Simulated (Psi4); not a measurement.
**B3LYP/def2-QZVPPD (density fitting, core potential, sweep point 7) run of HfO2 (SMILES [O]=[Hf]=[O])**

What is the energy change on altering one bond length of HfO2 at B3LYP/def2-QZVPPD (density fitting, core potential, sweep point 7)? 

The calculation is run with Psi4 1.11.

**1. The structure to begin with**

HfO2: 3 atoms, total charge 0, spin state singlet. As SMILES, `[O]=[Hf]=[O]`. Geometry: a GFN2-xTB relaxation, a rough one for these elements and not checked as a minimum.

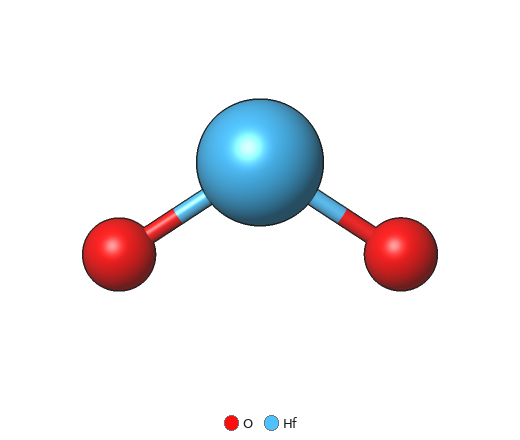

The structure, seen from a chosen angle (oxygen red, hafnium blue).

**2. The energy at B3LYP/def2-QZVPPD (density fitting, core potential, sweep point 7)**

Input file calc.inp:

```
memory 1600 MB

molecule m {
  O      0.694500     1.285540     0.417580
  Hf     0.334160    -0.459960     0.337050
  O     -1.028660    -0.825580    -0.754630
  symmetry c1
}

set {
  puream               true
  scf_type             df
  dft_radial_points    99
  dft_spherical_points 590
}

result, w = energy("b3lyp/def2-QZVPPD", return_wfn=True)
print_variables()
```

Run with:

```bash
$ psi4 calc.inp calc.out -n 1
```

calc.out:

```text
[...]
    !!!  WARNING: ECP capability is in beta. Please check occupations closely.  !!!
[...]
  Running in c1 symmetry.
[...]
  Nuclear repulsion =   68.366085888964861
[...]
  Multiplicity = 1
[...]
  Nalpha       = 14
  Nbeta        = 14
[...]
    Number of basis functions: 216
[...]
   @DF-RKS iter   1:  -197.57019148363068   -3.59717e-01   7.46305e-03 ADIIS/DIIS
[...]
   @DF-RKS iter  11:  -198.58086307727251   -4.08216e-08   3.38217e-07 DIIS
[...]
    Orbital Energies [Eh]
    ---------------------
    Doubly Occupied:
       1A    -19.065286     2A    -19.065274     3A     -2.462739
       4A     -1.325433     5A     -1.320300     6A     -1.318348
       7A     -0.836271     8A     -0.813397     9A     -0.319116
      10A     -0.305792    11A     -0.302624    12A     -0.284197
      13A     -0.278888    14A     -0.243495
[...]
  @DF-RKS Final Energy:  -198.58086307727251
   => Energetics <=
    Nuclear Repulsion Energy =             68.3660858889648608
    One-Electron Energy =                -424.5393140914481478
    Two-Electron Energy =                 176.4179718582668954
    DFT Exchange-Correlation Energy =     -18.8256067330561017
    Empirical Dispersion Energy =           0.0000000000000000
    VV10 Nonlocal Energy =                  0.0000000000000000
    Total Energy =                       -198.5808630772725110
[...]
 Multipole Moments:
 ------------------------------------------------------------------------------------
     Multipole            Electronic (a.u.)      Nuclear  (a.u.)        Total (a.u.)
 ------------------------------------------------------------------------------------
 L = 1.  Multiply by 2.5417464519 to convert [e a0] to [Debye]
 Dipole X            :         17.9681887          -15.7697935            2.1983952
 Dipole Y            :        -17.5725367           15.4223566           -2.1501801
 Dipole Z            :         -0.0000015            0.0000000           -0.0000015
 Magnitude           :                                                    3.0750961
[...]
```

Run time: 17 s. Hardware: 1 thread of Intel Xeon Platinum 8375C at 2.90GHz (Ice Lake), shared host; peak memory 1.2 GiB.

**3. The distorted shape**

Input file hfo2.dat:

```
memory 1600 mb

molecule {
  0 1
  O      1.375889     1.468344     0.963403
  Hf     1.015549    -0.277156     0.882873
  O     -1.028660    -0.825580    -0.754630
  symmetry c1
}

set {
  basis def2-QZVPPD
  puream true
  scf_type df
  dft_radial_points 99
  dft_spherical_points 590
}

energy("b3lyp")
```

Run with:

```bash
$ psi4 -n 1 hfo2.dat hfo2.out
```

hfo2.out:

```text
[...]
    !!!  WARNING: ECP capability is in beta. Please check occupations closely.  !!!
[...]
  Running in c1 symmetry.
[...]
  Nuclear repulsion =   56.510709870225497
[...]
  Multiplicity = 1
[...]
  Nalpha       = 14
  Nbeta        = 14
[...]
    Number of basis functions: 216
[...]
   @DF-RKS iter   1:  -196.98163633864041    7.99710e-02   7.98397e-03 ADIIS/DIIS
[...]
   @DF-RKS iter  25:  -198.41829240464523   -1.24571e-07   1.10319e-07 DIIS
[...]
    Orbital Energies [Eh]
    ---------------------
    Doubly Occupied:
       1A    -19.138398     2A    -19.097009     3A     -2.559974
       4A     -1.407849     5A     -1.407535     6A     -1.393296
       7A     -0.890656     8A     -0.805424     9A     -0.358862
      10A     -0.354679    11A     -0.350623    12A     -0.260372
      13A     -0.232628    14A     -0.229161
[...]
  @DF-RKS Final Energy:  -198.41829240464523
   => Energetics <=
    Nuclear Repulsion Energy =             56.5107098702254973
    One-Electron Energy =                -399.5811906920613410
    Two-Electron Energy =                 163.2243536346152268
    DFT Exchange-Correlation Energy =     -18.5721652174245726
    Empirical Dispersion Energy =           0.0000000000000000
    VV10 Nonlocal Energy =                  0.0000000000000000
    Total Energy =                       -198.4182924046452285
[...]
 Multipole Moments:
 ------------------------------------------------------------------------------------
     Multipole            Electronic (a.u.)      Nuclear  (a.u.)        Total (a.u.)
 ------------------------------------------------------------------------------------
 L = 1.  Multiply by 2.5417464519 to convert [e a0] to [Debye]
 Dipole X            :         28.3748061          -25.4800196            2.8947865
 Dipole Y            :        -14.7286595           13.3792308           -1.3494287
 Dipole Z            :         -0.0000117            0.0000000           -0.0000117
 Magnitude           :                                                    3.1938608
[...]
```

It took 26 s on 1 thread of Intel Xeon Platinum 8375C at 2.90GHz (Ice Lake), shared host; peak memory 1.1 GiB.

**4. Summary of results**

Level: B3LYP/def2-QZVPPD (density fitting, core potential, sweep point 7).

```
                                                          quantity          value
                                         first shape: total energy  -198.58086 Eh
                                        first shape: dipole moment         7.82 D
                                          first shape: HOMO energy       -6.63 eV
                                          first shape: LUMO energy       -3.91 eV
                                        first shape: HOMO–LUMO gap        2.72 eV
                                     distorted shape: total energy  -198.41829 Eh
                                    distorted shape: dipole moment         8.12 D
                                      distorted shape: HOMO energy       -6.24 eV
                                      distorted shape: LUMO energy       -4.91 eV
                                    distorted shape: HOMO–LUMO gap        1.33 eV
energy change with the Hf2–O3 bond stretched from 1.784 to 2.676 Å       4.424 eV
```

In words: With the Hf2–O3 bond stretched from 1.784 to 2.676 Å the energy rises by 4.42 eV (427 kJ/mol). The first shape isn't relaxed at this level, so the change isn't measured from a minimum. A restricted reference can't describe the breaking bond well at this length.
